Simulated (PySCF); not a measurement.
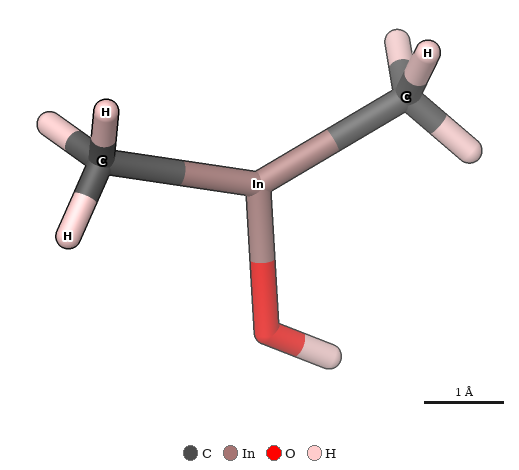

Fig. 1: The input geometry (stick view, seen at a tilt). Sticks mark near contacts. Bond lengths as drawn: C–H 1.09 Å, C–In 2.22 to 2.23 Å, H–O 0.96 Å and In–O 2.04 Å.

C₂H₇InO: geometry relaxation

- system: C₂H₇InO, SMILES [CH3][In]([CH3])[OH]
- method: PBE0-D3(BJ)/def2-SVP geometry optimisation, gas phase (PySCF 2.14.0)

Input file
```
{"job": {"xc": "PBE0", "basis": "def2-SVP", "d3": "d3bj", "grid": 1, "kind": "geom"}, "charge": 0, "multiplicity": 1}
C      1.517346     1.450716     0.089460
In     0.038367    -0.218658    -0.021512
C     -2.155270    -0.537679     0.031789
O      0.961272    -2.023354    -0.238157
H      1.241307     2.159961     0.868807
H      1.555819     1.980387    -0.862256
H      2.508077     1.056963     0.308553
H     -2.575819    -0.394928    -0.963502
H     -2.634029     0.163720     0.713903
H     -2.374121    -1.552216     0.359376
H      1.917051    -2.084913    -0.286460
```

The first line tells a small driver script what to run in PySCF; the rest is the geometry in Å.

Command:
```bash
OMP_NUM_THREADS=1 python <driver script> task.json out
```

What the program printed
```
step   0  E = -345.48165962  max force = 0.016722
step   1  E = -345.48502538  max force = 0.006800
step   2  E = -345.48535690  max force = 0.002314
step   3  E = -345.48544367  max force = 0.001051
step   4  E = -345.48546921  max force = 0.000365
step   5  E = -345.48547298  max force = 0.000175
optimisation converged
```

Trajectory as extended XYZ (Å, eV, eV/Å), 6 frames, from step=0 to step=5
```
11
Properties=species:S:1:pos:R:3:forces:R:3 step=0 energy=-9401.03480
C     1.5173    1.4507    0.0895   -0.7183  -0.5922  -0.0043
In    0.0384   -0.2187   -0.0215    0.2515  -0.0945  -0.0260
C    -2.1553   -0.5377    0.0318    0.8599   0.2336   0.0406
O     0.9613   -2.0234   -0.2382   -0.5605   0.1694   0.0405
H     1.2413    2.1600    0.8688   -0.1543   0.2175   0.2540
H     1.5558    1.9804   -0.8623   -0.0594   0.1356  -0.3418
H     2.5081    1.0570    0.3085    0.2934  -0.2615   0.0692
H    -2.5758   -0.3949   -0.9635   -0.0484   0.0737  -0.3538
H    -2.6340    0.1637    0.7139   -0.1004   0.2760   0.2094
H    -2.3741   -1.5522    0.3594    0.0936  -0.3804   0.0972
H     1.9170   -2.0849   -0.2865    0.1431   0.2227   0.0149
11
Properties=species:S:1:pos:R:3:forces:R:3 step=1 energy=-9401.12639
C     1.4359    1.4215    0.0903   -0.1309  -0.2669   0.0007
In    0.0879   -0.2961   -0.0305   -0.0659   0.3496   0.0324
C    -2.0737   -0.4876    0.0350    0.2467  -0.0135   0.0315
O     0.9589   -2.0922   -0.2451   -0.0388  -0.1786  -0.0165
H     1.1128    2.1189    0.8749   -0.0498   0.0074   0.0276
H     1.4466    1.9573   -0.8694   -0.0186   0.0026  -0.0442
H     2.4533    1.0753    0.3148    0.0549   0.0066  -0.0025
H    -2.4909   -0.3242   -0.9686    0.0019  -0.0010  -0.0412
H    -2.5182    0.2444    0.7222    0.0065   0.0437   0.0155
H    -2.3321   -1.5014    0.3669   -0.0010  -0.0504  -0.0124
H     1.9197   -2.1160   -0.2904   -0.0050   0.1003   0.0091
11
Properties=species:S:1:pos:R:3:forces:R:3 step=2 energy=-9401.13541
C     1.4215    1.4035    0.0893    0.0721  -0.0025   0.0170
In    0.0806   -0.2775   -0.0266    0.0393   0.0290  -0.0026
C    -2.0514   -0.4823    0.0368   -0.0477  -0.0328   0.0312
O     0.9457   -2.0805   -0.2432   -0.0389  -0.1190  -0.0105
H     1.0961    2.1015    0.8740    0.0036   0.0122  -0.0096
H     1.4283    1.9368   -0.8731    0.0040   0.0145   0.0035
H     2.4410    1.0573    0.3116    0.0076   0.0432  -0.0075
H    -2.4656   -0.3207   -0.9696   -0.0169  -0.0035   0.0018
H    -2.4999    0.2492    0.7237   -0.0214  -0.0051  -0.0136
H    -2.3030   -1.5004    0.3649   -0.0152   0.0039  -0.0141
H     1.9066   -2.0869   -0.2879    0.0135   0.0601   0.0044
11
Properties=species:S:1:pos:R:3:forces:R:3 step=3 energy=-9401.13777
C     1.4334    1.4063    0.0892    0.0180  -0.0122   0.0051
In    0.0780   -0.2710   -0.0243    0.0280   0.0082   0.0006
C    -2.0589   -0.4894    0.0382   -0.0062  -0.0012   0.0134
O     0.9386   -2.0795   -0.2426   -0.0421  -0.0541  -0.0040
H     1.1110    2.1075    0.8725    0.0013   0.0046  -0.0058
H     1.4398    1.9401   -0.8732   -0.0034   0.0045   0.0019
H     2.4540    1.0622    0.3094   -0.0042   0.0138  -0.0031
H    -2.4738   -0.3301   -0.9686   -0.0018   0.0005   0.0018
H    -2.5154    0.2387    0.7235   -0.0121  -0.0068  -0.0079
H    -2.3064   -1.5095    0.3632    0.0075   0.0037  -0.0045
H     1.8997   -2.0754   -0.2873    0.0150   0.0391   0.0025
11
Properties=species:S:1:pos:R:3:forces:R:3 step=4 energy=-9401.13847
C     1.4392    1.4064    0.0884   -0.0057   0.0028  -0.0030
In    0.0767   -0.2669   -0.0219    0.0118   0.0027   0.0044
C    -2.0604   -0.4928    0.0402   -0.0037   0.0155  -0.0008
O     0.9310   -2.0794   -0.2419   -0.0100  -0.0188  -0.0018
H     1.1189    2.1102    0.8703    0.0006  -0.0005  -0.0009
H     1.4433    1.9399   -0.8743   -0.0036  -0.0012  -0.0002
H     2.4608    1.0647    0.3064   -0.0021  -0.0026  -0.0001
H    -2.4749   -0.3355   -0.9671    0.0029   0.0001   0.0004
H    -2.5249    0.2313    0.7242   -0.0048  -0.0053  -0.0003
H    -2.3022   -1.5150    0.3626    0.0094  -0.0023   0.0021
H     1.8924   -2.0628   -0.2869    0.0051   0.0096   0.0002
11
Properties=species:S:1:pos:R:3:forces:R:3 step=5 energy=-9401.13857
C     1.4390    1.4066    0.0875   -0.0030   0.0060  -0.0034
In    0.0775   -0.2670   -0.0206    0.0050  -0.0089   0.0034
C    -2.0597   -0.4926    0.0417   -0.0016   0.0090  -0.0030
O     0.9298   -2.0814   -0.2417   -0.0045   0.0047   0.0006
H     1.1191    2.1109    0.8691    0.0000  -0.0015   0.0005
H     1.4410    1.9395   -0.8756   -0.0018  -0.0017  -0.0008
H     2.4613    1.0662    0.3044   -0.0002  -0.0022  -0.0005
H    -2.4736   -0.3360   -0.9660    0.0023  -0.0010   0.0003
H    -2.5269    0.2299    0.7254   -0.0002  -0.0028   0.0018
H    -2.2987   -1.5156    0.3634    0.0036  -0.0022   0.0015
H     1.8913   -2.0607   -0.2875    0.0003   0.0007  -0.0004
```

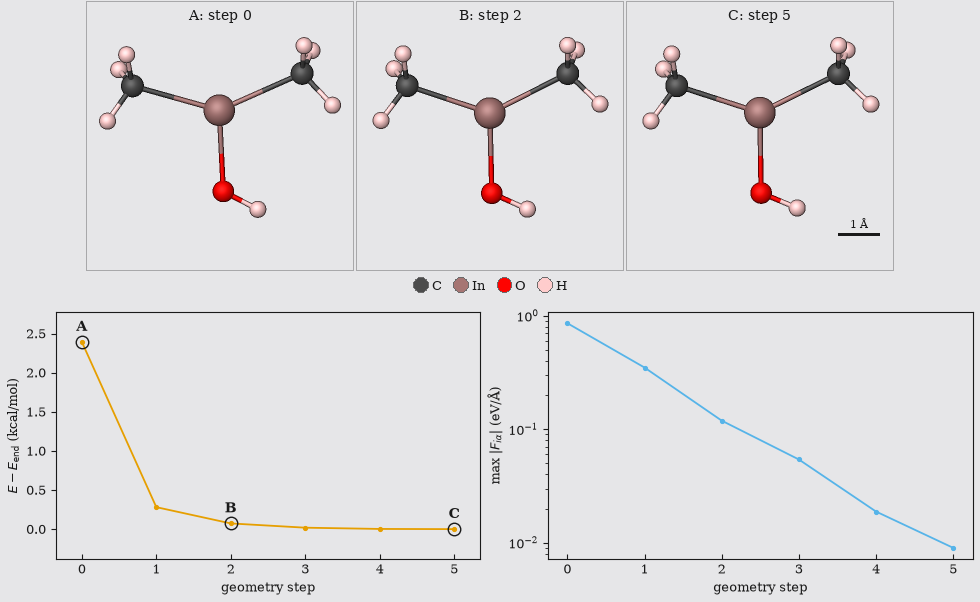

Fig. 2: Frames of the relaxation (ball-and-stick view, seen at a tilt) above the curves, on which the letters mark them (steps are counted from 0).

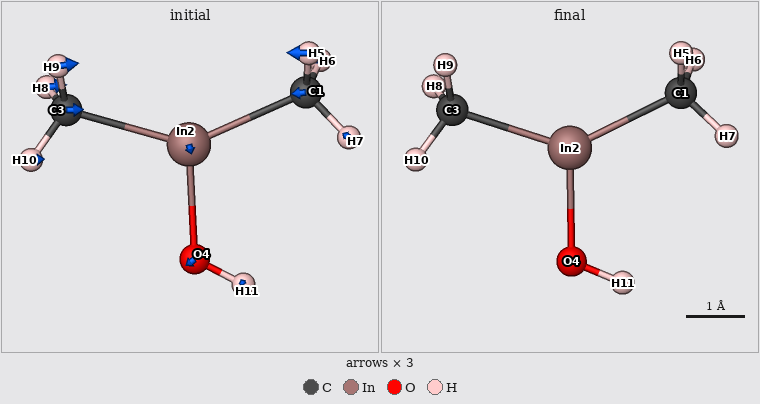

Fig. 3: Before (left) and after (right) the relaxation, at one scale (ball-and-stick view, seen at a tilt). The blue arrows give the displacements, magnified 3 times. The largest move after the best rigid fit is that of H5, 0.13 Å. Largest moves by element: H 0.13 Å, C 0.11 Å, O 0.07 Å, In 0.06 Å. Distances before and after: C1–In2 2.233 → 2.160 Å, In2–C3 2.217 → 2.150 Å, In2–O4 2.039 → 2.017 Å, C1–H5 1.089 → 1.100 Å. Among the angles that change: In2–O4–H11 120.9° → 114.1°, C1–In2–C3 139.6° → 134.9°, C1–In2–O4 111.5° → 115.9°. The energy falls by 2.39 kcal/mol in 5 geometry steps. The largest force component goes from 0.86 to 0.009 eV/Å. (Atoms are counted from 1 in the order of the input.)

Key numbers

```json
{"quantity": "outcome", "value": "converged"}
{"quantity": "total energy", "value": "−345.485473 hartree"}
{"quantity": "dipole moment", "value": "2.29 D"}
{"quantity": "point group", "value": "C1"}
{"quantity": "hardware", "value": "1 CPU thread, shared host"}
{"quantity": "wall time", "value": "27 s"}
{"quantity": "peak memory", "value": "0.42 GiB"}
```

Hardware used: one thread of Arm Neoverse V1. The machine was shared with other jobs.
